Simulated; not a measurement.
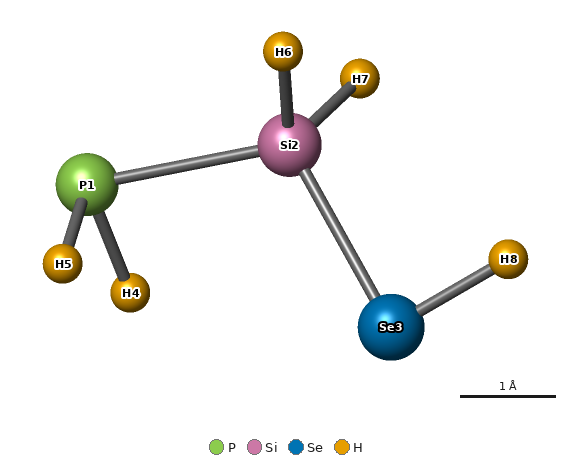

The input geometry (ball-and-stick view, seen at a tilt; atoms are numbered from 1 in the order of the input).

SiPH₅Se: single-point calculation

The run: single-point calculation of SiPH₅Se. Method and program: UKS B97/x2c-TZVPPall.

The geometry was changed on purpose from one at this level: PBE0-D4/def2-TZVP.

## Input
```yaml
crystal:
  periodic: [true, true, true]
  atoms:
    - {symbol: P, position_ang: [-0.704898, 1.192822, -1.394987]}
    - {symbol: Si, position_ang: [0.648836, 0.100302, 0.062074]}
    - {symbol: Se, position_ang: [-0.520354, -1.422239, 1.296316]}
    - {symbol: H, position_ang: [-1.336007, -0.062224, -1.764634]}
    - {symbol: H, position_ang: [-1.699231, 1.446985, -0.376362]}
    - {symbol: H, position_ang: [1.303872, 1.113330, 0.879148]}
    - {symbol: H, position_ang: [1.776749, -0.593569, -0.756646]}
    - {symbol: H, position_ang: [0.670764, -1.827654, 2.050000]}
basis:
  gaussian: {orbitals: x2c-TZVPPall, final_grid: {core_spheres: 5, valence_spheres: 4, degree: 11}}
magnetization: {spin_polarized: true, initial_magnetization: 0}
hamiltonian: {xc: {name: B97}}
```

Run as:
```bash
dft run in.yaml --threads 2 --pin off --events-out ev --progress --plain --max-ram 4352MiB
```

## The program's output
```
Error: YAML parse error: error: line 2 column 3: crystal: missing field `lattice` (a structure is typed as `lattice` and `atoms`, a molecule's as `atoms` in Å alone, or read from a run's directory, `checkpoint`)
 --> <input>:2:3
  |
1 | crystal:
2 |   periodic: [true, true, true]
  |   ^ crystal: missing field `lattice` (a structure is typed as `lattice` and `atoms`, a molecule's as `atoms` in Å alone, or read from a run's directory, `checkpoint`)
3 |   atoms:
4 |     - {symbol: P, position_ang: [-0.704898, 1.192822, -1.394987]}
  |
```

## What the run reported

| quantity | value |
| --- | --- |
| outcome | refused by the program |
| hardware | 2 threads of Arm Neoverse V1, 23 GiB of memory available, shared host |

## What went wrong

This input holds a deliberate fault: periodic. The program refused the input: “YAML parse error: error: line 2 column 3: crystal: missing field `lattice` (a structure is typed as `lattice` and `atoms`, a molecule's as `atoms` in Å alone, or read from a run's directory, `checkpoint`) --> <input>:2:3 | 1 | crystal: 2 | periodic: [true, true, true] | ^ crystal: missing field `lattice` (a structure …”

Time and hardware: the run behind this (8 atoms in its input) lasted 0.05 s of wall time on 2 threads of Arm Neoverse V1. The machine was shared, so the time is rough. The program was a development build.
